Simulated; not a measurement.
**C2H6O: molecular dynamics (part 1 of 2)**

- system: C2H6O (disordered cell, 36 atoms in the cell)
- method: DFT PBE-D3(BJ), scalar-relativistic, plane waves, PAW, no spin polarisation

One setting was made poor on purpose. It belongs to a series of runs on one base structure; here: dynamics from the last frame of the run before. Figures and captions count atoms from 1; the log counts them from 0 in places.

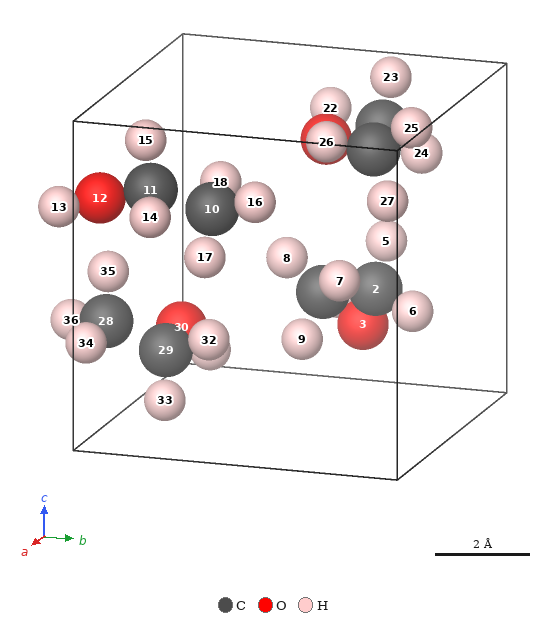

*The structure as given in the input (spheres-only view of the cell of the calculation, seen slightly off an axis; atoms are numbered from 1 in the order of the input).*

## Key numbers

| quantity | value |
| --- | --- |
| outcome | finished |
| mean temperature over the second half | 346 K |
| trajectory | 200 steps, 400 fs |
| ensemble | nvt_langevin |
| temperature in the input | 400.0 K |
| time step | 2.0 fs |
| electrons treated | 80 |
| potential energy (free energy of the electrons) (last step) | −4661.0684 eV |
| Fermi energy (last step) | 0.386 eV |
| largest force (length of the vector) (last step) | 3.964 eV/Å |
| hardware | 1 thread of AMD EPYC (Zen 4), 16 GiB of memory available, shared host |
| wall time | 4.3 min |
| peak memory | 0.45 GiB |

The time step is long for the lightest atoms at this temperature, so the integration is inaccurate. The input asks for low accuracy. The k-point mesh may be coarse for a cell of this size, so the results may not be converged. So short a trajectory is not equilibrated. The logged temperature at the start can lie below the typed one, since it is counted over all degrees of freedom.

## The input
```yaml
accuracy: low
crystal:
  lattice:
    - [7.293633, 0.0, 0.0]
    - [0.0, 7.293633, 0.0]
    - [0.0, 0.0, 7.293633]
  atoms:
    - { symbol: C, position: [0.23096721, 0.51105699, 0.3236558] }
    - { symbol: C, position: [0.05093839, 0.61198127, 0.29422871] }
    - { symbol: O, position: [-0.06713629, 0.53329506, 0.14818246] }
    - { symbol: H, position: [-0.13794312, 0.43428669, 0.20261926] }
    - { symbol: H, position: [-0.04304187, 0.61397808, 0.41520767] }
    - { symbol: H, position: [0.08637222, 0.73842383, 0.24666541] }
    - { symbol: H, position: [0.33560042, 0.59715613, 0.39291699] }
    - { symbol: H, position: [0.20349795, 0.39033537, 0.40970656] }
    - { symbol: H, position: [0.27440331, 0.46113354, 0.18706205] }
    - { symbol: C, position: [0.63658206, 0.3065014, 0.66444834] }
    - { symbol: C, position: [0.76390637, 0.15925314, 0.743202] }
    - { symbol: O, position: [0.70083715, -0.01852805, 0.68599042] }
    - { symbol: H, position: [0.79452355, -0.11381914, 0.67600054] }
    - { symbol: H, position: [0.90778094, 0.20606875, 0.7018448] }
    - { symbol: H, position: [0.77905968, 0.14878508, 0.89696624] }
    - { symbol: H, position: [0.65055574, 0.44294987, 0.70074346] }
    - { symbol: H, position: [0.63174425, 0.28149789, 0.51371881] }
    - { symbol: H, position: [0.48695121, 0.28180147, 0.70503492] }
    - { symbol: C, position: [0.33041584, 0.70073313, 0.79951887] }
    - { symbol: C, position: [0.12560893, 0.65859928, 0.81088538] }
    - { symbol: O, position: [0.07642887, 0.4687023, 0.74278735] }
    - { symbol: H, position: [-0.04121517, 0.44275011, 0.80487953] }
    - { symbol: H, position: [0.07727403, 0.66838975, 0.94870577] }
    - { symbol: H, position: [0.05138233, 0.75452667, 0.71952006] }
    - { symbol: H, position: [0.36455799, 0.82941401, 0.88573588] }
    - { symbol: H, position: [0.41561305, 0.58442811, 0.8349014] }
    - { symbol: H, position: [0.36095863, 0.75396467, 0.65539926] }
    - { symbol: C, position: [0.56739461, -0.04437231, 0.2742374] }
    - { symbol: C, position: [0.48366258, 0.11133145, 0.17786604] }
    - { symbol: O, position: [0.2891147, 0.09364475, 0.19514162] }
    - { symbol: H, position: [0.20993537, 0.15517367, 0.11090325] }
    - { symbol: H, position: [0.52233823, 0.25718198, 0.23297493] }
    - { symbol: H, position: [0.5050564, 0.11525883, 0.0315774] }
    - { symbol: H, position: [0.70621959, -0.05997771, 0.24359991] }
    - { symbol: H, position: [0.56991175, -0.037451, 0.42622631] }
    - { symbol: H, position: [0.50579903, -0.17339442, 0.25078467] }
basis:
  ecutwfc: 420.0
kpoints:
  mp_grid: { grid: [1, 1, 1] }
hamiltonian:
  xc: pbe
  dispersion: d3bj
scf:
  occupations: { method: fermi_dirac, width: 0.02 }
  lower_state_search: "off"
  max_iter: 56
md:
  timestep: 2.0
  n_steps: 200
  ensemble: nvt_langevin
  temperature: 400.0
  initial_velocities: maxwell_boltzmann
  seed: 939138
  friction: 0.05
```

Run as:
```bash
dft run input.yaml --threads 1 --pin off --max-ram 3072MiB --backend cpu --events-out ev --progress --plain --runs-dir out
```

## Log
```
Warning: md: disabling space-group detection — thermal motion breaks the input geometry's symmetry, so no spatial operation reduces the k-mesh or symmetrises the density; time reversal is kept, so that k and −k are solved as one point where they differ and the mesh holds both, and exact exchange and, on two spinor components, a DFT+U term hold to it where the run has them: on two components no moment then forms, and a state that bears one, which a typed moment (crystal.atoms[].spin; refused beside efield: under a hybrid functional) reaches, can lie lower, under hf by electronvolts; crystal.symmetry.detect: false (a key that needs symmetry detection or time reversal refuses this as the deck is read) with time_reversal: false beside it drops time reversal too
Engine: dft, x86_64-unknown-linux-gnu
Pseudopotentials: kind: paw
Pseudopotential: C, paw, valence charge 4, recommended cutoff 420 eV (normal), C.paw
Pseudopotential: O, paw, valence charge 6, recommended cutoff 420 eV (normal), O.paw
Pseudopotential: H, paw, valence charge 1, recommended cutoff 420 eV (normal), H.paw
Functional definition: PBE
  parameter kappa = 0.804
  parameter beta = 0.06672455060314922
  exchange = pbe_x(kappa = kappa, mu = beta*pi^2/3)
  correlation = pbe_c(beta = beta)
Crystal: 36 atoms, lattice volume = 388.000 Å³
Basis set: ecut = 420 eV, 7521 PW (Γ), exchange–correlation on 100×100×100 points (8 copies of the dense FFT grid, shifted against one another)
Bands: 76, of which v1, the nominal top of the filled ones, is band 40 counted from 1 (39 counted from 0)
Symmetry: 1 space group operations
k-points: 1
Non-local potential: C, projectors of the file, l = 0: 2, l = 1: 2, l = 2: 1
Non-local potential: O, projectors of the file, l = 0: 2, l = 1: 2, l = 2: 1
Non-local potential: H, projectors of the file, l = 0: 2, l = 1: 1
PAW form: soft (Blöchl's): semilocal exchange-correlation on the pseudo side does not see the compensation charge
PAW one-centre angular grid: C, 110 points (default); XC on 64 Gauss nodes
PAW one-centre angular grid: O, 110 points (default); XC on 64 Gauss nodes
PAW one-centre angular grid: H, 110 points (default); XC on 64 Gauss nodes
Initial density: superposition of atomic densities (neutral atoms: chi_scale 0, normalization atom), corrected by the library's trained network
Initial wavefunctions: pseudopotential atomic-orbital guess
Functional: x = pbe(κ = 0.804, μ = 0.2195149727645171), c = pbe(β = 0.06672455060314922)
SCF iter   1: F=—  HF=-4660.817061 eV  |F-HF|=—  |Δ(HF+E_count)|=         —  Δρ=4.21e-3  dr2=9.69e-2  ethr=1.77e-3  ⟨swp⟩=6.0  Hψ=359  notcnv=0  defer=8
preconditioner: auto → Resta (q_TF=auto, 2.097 Å⁻¹)  ε∞=2.1  [insulator: Δε(μ)=4.760 eV  Ē_g=15.829 eV  σ=0.020 eV  W_gap=1.00  n_scr=56 (ndim 8)  ℏωp=16.9 eV  f_vac=0.268  D(μ)=0.00/eV (n_scr^D=0)  ε∞_Penn≈2.1]
SCF iter   2: F=—  HF=-4660.798890 eV  |F-HF|=—  |Δ(HF+E_count)|=   1.82e-2  Δρ=2.14e-3  dr2=2.19e-2  ethr=1.21e-4  ⟨swp⟩=3.0  Hψ=134  notcnv=0  defer=30
SCF iter   3: F=—  HF=-4660.799373 eV  |F-HF|=—  |Δ(HF+E_count)|=   4.83e-4  Δρ=1.21e-3  dr2=5.79e-3  ethr=2.74e-5  ⟨swp⟩=2.0  Hψ=89  notcnv=0  defer=30
SCF iter   4: F=—  HF=-4660.798666 eV  |F-HF|=—  |Δ(HF+E_count)|=   7.07e-4  Δρ=3.64e-4  dr2=5.44e-4  ethr=7.24e-6  ⟨swp⟩=2.0  Hψ=89  notcnv=0  defer=30
SCF iter   5: F=—  HF=-4660.798711 eV  |F-HF|=—  |Δ(HF+E_count)|=   4.51e-5  Δρ=1.06e-4  dr2=5.30e-5  ethr=6.80e-7  ⟨swp⟩=2.0  Hψ=89  notcnv=0  defer=30
SCF iter   6: F=—  HF=-4660.798799 eV  |F-HF|=—  |Δ(HF+E_count)|=   8.80e-5  Δρ=4.32e-5  dr2=5.64e-6  ethr=6.63e-8  ⟨swp⟩=2.0  Hψ=86  notcnv=0  defer=30
SCF iter   7: F=—  HF=-4660.798783 eV  |F-HF|=—  |Δ(HF+E_count)|=   1.63e-5  Δρ=1.73e-5  dr2=8.84e-7  ethr=7.05e-9  ⟨swp⟩=2.0  Hψ=86  notcnv=0  defer=30
SCF iter   8: F=—  HF=-4660.798783 eV  |F-HF|=—  |Δ(HF+E_count)|=   9.69e-8  Δρ=3.63e-6  dr2=5.13e-8  ethr=1.11e-9  ⟨swp⟩=2.0  Hψ=86  notcnv=0  defer=30
SCF iter   9: F=-4660.798783 eV  HF=-4660.798783 eV  |F-HF|=2.21e-9  |Δ(HF+E_count)|=   3.72e-8  Δρ=9.63e-7  dr2=4.79e-9  ethr=4.50e-11  ⟨swp⟩=4.0  Hψ=188  notcnv=0
SCF 1 converged in 9 iterations: F = -4660.798783 eV  dr2 = 4.79e-9
  greatest PAW one-centre occupation: 0.865 electrons in one spin orbital (limit 2), on the O atom at site 20 (counted from 0), in its partial waves of l = 0
md step     0: t =     0.00 fs  T =   388.9 K  F+E_penalty+E_count = -4660.79878277 eV  E_kin = 1.809640 eV  (9 SCF iters)
Initial density: handed on by an earlier stage of this run
Initial wavefunctions: those handed on with the density
iter 1 solved again at ethr=5.74e-4 eV; its pass at ethr=3.10e-3 eV (dr2=4.60e-1 eV) is discarded
SCF iter   1: F=—  HF=-4660.793227 eV  |F-HF|=—  |Δ(HF+E_count)|=         —  Δρ=1.58e-2  dr2=4.92e-1  ethr=5.74e-4  ⟨swp⟩=7.0  Hψ=372  notcnv=0
preconditioner: auto → Resta (q_TF=auto, 2.097 Å⁻¹)  ε∞=2.2  [insulator: Δε(μ)=4.783 eV  Ē_g=15.689 eV  σ=0.020 eV  W_gap=1.00  n_scr=56 (ndim 8)  ℏωp=16.9 eV  f_vac=0.278  D(μ)=0.00/eV (n_scr^D=0)  ε∞_Penn≈2.2]
SCF iter   2: F=—  HF=-4660.695323 eV  |F-HF|=—  |Δ(HF+E_count)|=   9.79e-2  Δρ=7.11e-3  dr2=7.66e-2  ethr=5.74e-4  ⟨swp⟩=2.0  Hψ=110  notcnv=0  defer=29
SCF iter   3: F=—  HF=-4660.687223 eV  |F-HF|=—  |Δ(HF+E_count)|=   8.10e-3  Δρ=2.30e-3  dr2=1.19e-2  ethr=9.58e-5  ⟨swp⟩=2.0  Hψ=86  notcnv=0  defer=29
SCF iter   4: F=—  HF=-4660.685601 eV  |F-HF|=—  |Δ(HF+E_count)|=   1.62e-3  Δρ=5.03e-4  dr2=7.47e-4  ethr=1.49e-5  ⟨swp⟩=2.0  Hψ=94  notcnv=0  defer=29
SCF iter   5: F=—  HF=-4660.685532 eV  |F-HF|=—  |Δ(HF+E_count)|=   6.92e-5  Δρ=1.58e-4  dr2=9.75e-5  ethr=9.33e-7  ⟨swp⟩=2.0  Hψ=87  notcnv=0  defer=29
SCF iter   6: F=—  HF=-4660.685620 eV  |F-HF|=—  |Δ(HF+E_count)|=   8.89e-5  Δρ=6.40e-5  dr2=1.55e-5  ethr=1.22e-7  ⟨swp⟩=2.0  Hψ=84  notcnv=0  defer=29
SCF iter   7: F=—  HF=-4660.685617 eV  |F-HF|=—  |Δ(HF+E_count)|=   2.96e-6  Δρ=2.40e-5  dr2=2.19e-6  ethr=1.94e-8  ⟨swp⟩=2.0  Hψ=116  notcnv=0  defer=29
SCF iter   8: F=—  HF=-4660.685618 eV  |F-HF|=—  |Δ(HF+E_count)|=   4.83e-7  Δρ=5.44e-6  dr2=1.50e-7  ethr=2.74e-9  ⟨swp⟩=2.0  Hψ=87  notcnv=0  defer=29
SCF iter   9: F=-4660.685618 eV  HF=-4660.685618 eV  |F-HF|=3.55e-9  |Δ(HF+E_count)|=   5.14e-8  Δρ=1.70e-6  dr2=1.17e-8  ethr=4.50e-11  ⟨swp⟩=5.0  Hψ=214  notcnv=0
SCF 2 converged in 9 iterations: F = -4660.685618 eV  dr2 = 1.17e-8
  greatest PAW one-centre occupation: 0.865 electrons in one spin orbital (limit 2), on the O atom at site 29 (counted from 0), in its partial waves of l = 0
md step     1: t =     2.00 fs  T =   425.3 K  F+E_penalty+E_count = -4660.68561801 eV  E_kin = 1.978985 eV  (9 SCF iters, 3 dispersion substeps)
[... from here on the SCF iterations and repeated set-up lines of each step are left out, up to the last step ...]
md step     2: t =     4.00 fs  T =   469.7 K  F+E_penalty+E_count = -4660.83860620 eV  E_kin = 2.185676 eV  (9 SCF iters, 3 dispersion substeps)
md step     3: t =     6.00 fs  T =   386.1 K  F+E_penalty+E_count = -4660.66849949 eV  E_kin = 1.796630 eV  (9 SCF iters, 3 dispersion substeps)
md step     4: t =     8.00 fs  T =   390.8 K  F+E_penalty+E_count = -4660.82311363 eV  E_kin = 1.818480 eV  (9 SCF iters, 3 dispersion substeps)
md step     5: t =    10.00 fs  T =   348.0 K  F+E_penalty+E_count = -4660.60817720 eV  E_kin = 1.619383 eV  (9 SCF iters, 3 dispersion substeps)
md step     6: t =    12.00 fs  T =   350.8 K  F+E_penalty+E_count = -4660.87800313 eV  E_kin = 1.632295 eV  (9 SCF iters, 3 dispersion substeps)
md step     7: t =    14.00 fs  T =   368.2 K  F+E_penalty+E_count = -4660.92592012 eV  E_kin = 1.713411 eV  (9 SCF iters, 3 dispersion substeps)
md step     8: t =    16.00 fs  T =   391.6 K  F+E_penalty+E_count = -4661.14784358 eV  E_kin = 1.822342 eV  (9 SCF iters, 3 dispersion substeps)
md step     9: t =    18.00 fs  T =   369.4 K  F+E_penalty+E_count = -4660.94785349 eV  E_kin = 1.719043 eV  (9 SCF iters, 3 dispersion substeps)
md step    10: t =    20.00 fs  T =   344.8 K  F+E_penalty+E_count = -4661.04990148 eV  E_kin = 1.604524 eV  (9 SCF iters, 3 dispersion substeps)
md step    11: t =    22.00 fs  T =   336.7 K  F+E_penalty+E_count = -4660.89851949 eV  E_kin = 1.566598 eV  (9 SCF iters, 3 dispersion substeps)
md step    12: t =    24.00 fs  T =   443.5 K  F+E_penalty+E_count = -4661.09769615 eV  E_kin = 2.063577 eV  (9 SCF iters, 3 dispersion substeps)
md step    13: t =    26.00 fs  T =   446.5 K  F+E_penalty+E_count = -4661.06231272 eV  E_kin = 2.077668 eV  (9 SCF iters, 3 dispersion substeps)
md step    14: t =    28.00 fs  T =   419.6 K  F+E_penalty+E_count = -4660.95498601 eV  E_kin = 1.952736 eV  (9 SCF iters, 3 dispersion substeps)
md step    15: t =    30.00 fs  T =   371.8 K  F+E_penalty+E_count = -4660.74212976 eV  E_kin = 1.729969 eV  (9 SCF iters, 3 dispersion substeps)
md step    16: t =    32.00 fs  T =   388.5 K  F+E_penalty+E_count = -4660.47326819 eV  E_kin = 1.807610 eV  (9 SCF iters, 3 dispersion substeps)
md step    17: t =    34.00 fs  T =   399.3 K  F+E_penalty+E_count = -4660.71777240 eV  E_kin = 1.858064 eV  (9 SCF iters, 3 dispersion substeps)
md step    18: t =    36.00 fs  T =   432.1 K  F+E_penalty+E_count = -4660.90403122 eV  E_kin = 2.010923 eV  (9 SCF iters, 3 dispersion substeps)
md step    19: t =    38.00 fs  T =   384.4 K  F+E_penalty+E_count = -4660.75046198 eV  E_kin = 1.788952 eV  (9 SCF iters, 3 dispersion substeps)
md step    20: t =    40.00 fs  T =   366.0 K  F+E_penalty+E_count = -4661.00605630 eV  E_kin = 1.702949 eV  (9 SCF iters, 3 dispersion substeps)
md step    21: t =    42.00 fs  T =   372.3 K  F+E_penalty+E_count = -4661.18870159 eV  E_kin = 1.732305 eV  (9 SCF iters, 3 dispersion substeps)
md step    22: t =    44.00 fs  T =   343.8 K  F+E_penalty+E_count = -4661.17250095 eV  E_kin = 1.599803 eV  (9 SCF iters, 3 dispersion substeps)
md step    23: t =    46.00 fs  T =   437.1 K  F+E_penalty+E_count = -4661.54559352 eV  E_kin = 2.034203 eV  (9 SCF iters, 3 dispersion substeps)
md step    24: t =    48.00 fs  T =   435.5 K  F+E_penalty+E_count = -4661.44756901 eV  E_kin = 2.026373 eV  (9 SCF iters, 3 dispersion substeps)
md step    25: t =    50.00 fs  T =   404.1 K  F+E_penalty+E_count = -4661.19125192 eV  E_kin = 1.880628 eV  (9 SCF iters, 3 dispersion substeps)
md step    26: t =    52.00 fs  T =   378.6 K  F+E_penalty+E_count = -4661.28195995 eV  E_kin = 1.761741 eV  (9 SCF iters, 3 dispersion substeps)
md step    27: t =    54.00 fs  T =   331.6 K  F+E_penalty+E_count = -4660.90345251 eV  E_kin = 1.542913 eV  (9 SCF iters, 3 dispersion substeps)
md step    28: t =    56.00 fs  T =   337.2 K  F+E_penalty+E_count = -4661.01128418 eV  E_kin = 1.568894 eV  (9 SCF iters, 3 dispersion substeps)
md step    29: t =    58.00 fs  T =   343.9 K  F+E_penalty+E_count = -4661.12358967 eV  E_kin = 1.600271 eV  (9 SCF iters, 3 dispersion substeps)
md step    30: t =    60.00 fs  T =   307.5 K  F+E_penalty+E_count = -4660.85017981 eV  E_kin = 1.431052 eV  (8 SCF iters, 3 dispersion substeps)
md step    31: t =    62.00 fs  T =   351.4 K  F+E_penalty+E_count = -4661.18816674 eV  E_kin = 1.635104 eV  (9 SCF iters, 3 dispersion substeps)
md step    32: t =    64.00 fs  T =   373.2 K  F+E_penalty+E_count = -4661.22820636 eV  E_kin = 1.736545 eV  (9 SCF iters, 3 dispersion substeps)
md step    33: t =    66.00 fs  T =   308.3 K  F+E_penalty+E_count = -4660.86652124 eV  E_kin = 1.434452 eV  (9 SCF iters, 3 dispersion substeps)
md step    34: t =    68.00 fs  T =   339.6 K  F+E_penalty+E_count = -4661.06669183 eV  E_kin = 1.580435 eV  (9 SCF iters, 3 dispersion substeps)
md step    35: t =    70.00 fs  T =   287.9 K  F+E_penalty+E_count = -4661.07379340 eV  E_kin = 1.339592 eV  (9 SCF iters, 3 dispersion substeps)
md step    36: t =    72.00 fs  T =   283.3 K  F+E_penalty+E_count = -4661.12755261 eV  E_kin = 1.318076 eV  (9 SCF iters, 3 dispersion substeps)
md step    37: t =    74.00 fs  T =   308.6 K  F+E_penalty+E_count = -4661.23338680 eV  E_kin = 1.436047 eV  (9 SCF iters, 3 dispersion substeps)
md step    38: t =    76.00 fs  T =   335.4 K  F+E_penalty+E_count = -4661.30632314 eV  E_kin = 1.560725 eV  (9 SCF iters, 3 dispersion substeps)
md step    39: t =    78.00 fs  T =   262.5 K  F+E_penalty+E_count = -4661.02354054 eV  E_kin = 1.221337 eV  (9 SCF iters, 3 dispersion substeps)
md step    40: t =    80.00 fs  T =   295.4 K  F+E_penalty+E_count = -4661.13985521 eV  E_kin = 1.374483 eV  (9 SCF iters, 3 dispersion substeps)
md step    41: t =    82.00 fs  T =   310.9 K  F+E_penalty+E_count = -4661.06749313 eV  E_kin = 1.446513 eV  (9 SCF iters, 3 dispersion substeps)
md step    42: t =    84.00 fs  T =   296.4 K  F+E_penalty+E_count = -4661.10492327 eV  E_kin = 1.379314 eV  (9 SCF iters, 3 dispersion substeps)
md step    43: t =    86.00 fs  T =   348.9 K  F+E_penalty+E_count = -4661.50985010 eV  E_kin = 1.623776 eV  (9 SCF iters, 3 dispersion substeps)
md step    44: t =    88.00 fs  T =   318.0 K  F+E_penalty+E_count = -4661.16746155 eV  E_kin = 1.479983 eV  (9 SCF iters, 3 dispersion substeps)
md step    45: t =    90.00 fs  T =   281.2 K  F+E_penalty+E_count = -4661.00498840 eV  E_kin = 1.308474 eV  (9 SCF iters, 3 dispersion substeps)
md step    46: t =    92.00 fs  T =   272.5 K  F+E_penalty+E_count = -4660.98829709 eV  E_kin = 1.267972 eV  (9 SCF iters, 3 dispersion substeps)
md step    47: t =    94.00 fs  T =   277.7 K  F+E_penalty+E_count = -4660.91178460 eV  E_kin = 1.292349 eV  (9 SCF iters, 3 dispersion substeps)
md step    48: t =    96.00 fs  T =   341.5 K  F+E_penalty+E_count = -4661.31460469 eV  E_kin = 1.589281 eV  (9 SCF iters, 3 dispersion substeps)
md step    49: t =    98.00 fs  T =   362.6 K  F+E_penalty+E_count = -4661.32713049 eV  E_kin = 1.687268 eV  (9 SCF iters, 3 dispersion substeps)
md step    50: t =   100.00 fs  T =   332.1 K  F+E_penalty+E_count = -4661.36856475 eV  E_kin = 1.545437 eV  (9 SCF iters, 3 dispersion substeps)
md step    51: t =   102.00 fs  T =   334.2 K  F+E_penalty+E_count = -4661.33239662 eV  E_kin = 1.555151 eV  (9 SCF iters, 3 dispersion substeps)
md step    52: t =   104.00 fs  T =   371.1 K  F+E_penalty+E_count = -4661.41604552 eV  E_kin = 1.726670 eV  (9 SCF iters, 3 dispersion substeps)
md step    53: t =   106.00 fs  T =   363.5 K  F+E_penalty+E_count = -4661.57632500 eV  E_kin = 1.691712 eV  (9 SCF iters, 3 dispersion substeps)
md step    54: t =   108.00 fs  T =   306.3 K  F+E_penalty+E_count = -4661.46728606 eV  E_kin = 1.425545 eV  (9 SCF iters, 3 dispersion substeps)
md step    55: t =   110.00 fs  T =   346.6 K  F+E_penalty+E_count = -4661.50798896 eV  E_kin = 1.612642 eV  (9 SCF iters, 3 dispersion substeps)
md step    56: t =   112.00 fs  T =   330.3 K  F+E_penalty+E_count = -4661.25402053 eV  E_kin = 1.536857 eV  (9 SCF iters, 3 dispersion substeps)
md step    57: t =   114.00 fs  T =   299.7 K  F+E_penalty+E_count = -4661.22366242 eV  E_kin = 1.394561 eV  (9 SCF iters, 3 dispersion substeps)
md step    58: t =   116.00 fs  T =   364.8 K  F+E_penalty+E_count = -4661.46922507 eV  E_kin = 1.697427 eV  (9 SCF iters, 3 dispersion substeps)
md step    59: t =   118.00 fs  T =   348.6 K  F+E_penalty+E_count = -4661.11316337 eV  E_kin = 1.622280 eV  (9 SCF iters, 3 dispersion substeps)
md step    60: t =   120.00 fs  T =   329.0 K  F+E_penalty+E_count = -4661.04186507 eV  E_kin = 1.530998 eV  (9 SCF iters, 3 dispersion substeps)
md step    61: t =   122.00 fs  T =   352.8 K  F+E_penalty+E_count = -4661.11664442 eV  E_kin = 1.641753 eV  (9 SCF iters, 3 dispersion substeps)
md step    62: t =   124.00 fs  T =   292.4 K  F+E_penalty+E_count = -4660.64243347 eV  E_kin = 1.360455 eV  (9 SCF iters, 3 dispersion substeps)
md step    63: t =   126.00 fs  T =   349.9 K  F+E_penalty+E_count = -4661.06341700 eV  E_kin = 1.628259 eV  (9 SCF iters, 3 dispersion substeps)
md step    64: t =   128.00 fs  T =   333.0 K  F+E_penalty+E_count = -4661.29161394 eV  E_kin = 1.549709 eV  (9 SCF iters, 3 dispersion substeps)
md step    65: t =   130.00 fs  T =   327.6 K  F+E_penalty+E_count = -4661.24730041 eV  E_kin = 1.524596 eV  (9 SCF iters, 3 dispersion substeps)
md step    66: t =   132.00 fs  T =   354.0 K  F+E_penalty+E_count = -4661.26501708 eV  E_kin = 1.647167 eV  (9 SCF iters, 3 dispersion substeps)
md step    67: t =   134.00 fs  T =   384.3 K  F+E_penalty+E_count = -4661.11752995 eV  E_kin = 1.788356 eV  (9 SCF iters, 3 dispersion substeps)
md step    68: t =   136.00 fs  T =   360.9 K  F+E_penalty+E_count = -4661.15538831 eV  E_kin = 1.679322 eV  (9 SCF iters, 3 dispersion substeps)
automatic band count: iteration 1 solves 46 bands in place of 76: the levels show a gap, and the empty bands left out lie too high to hold charge; the band table lists the bands solved (type scf.n_extra_bands for more)
preconditioner: auto → Resta (q_TF=auto, 2.097 Å⁻¹)  ε∞=2.9  [insulator: Δε(μ)=4.473 eV  Ē_g=11.627 eV  σ=0.020 eV  W_gap=1.00  n_scr=56 (ndim 8)  ℏωp=16.2 eV  f_vac=0.280  D(μ)=0.00/eV (n_scr^D=0)  ε∞_Penn≈2.9]
md step    69: t =   138.00 fs  T =   399.2 K  F+E_penalty+E_count = -4661.11286548 eV  E_kin
```
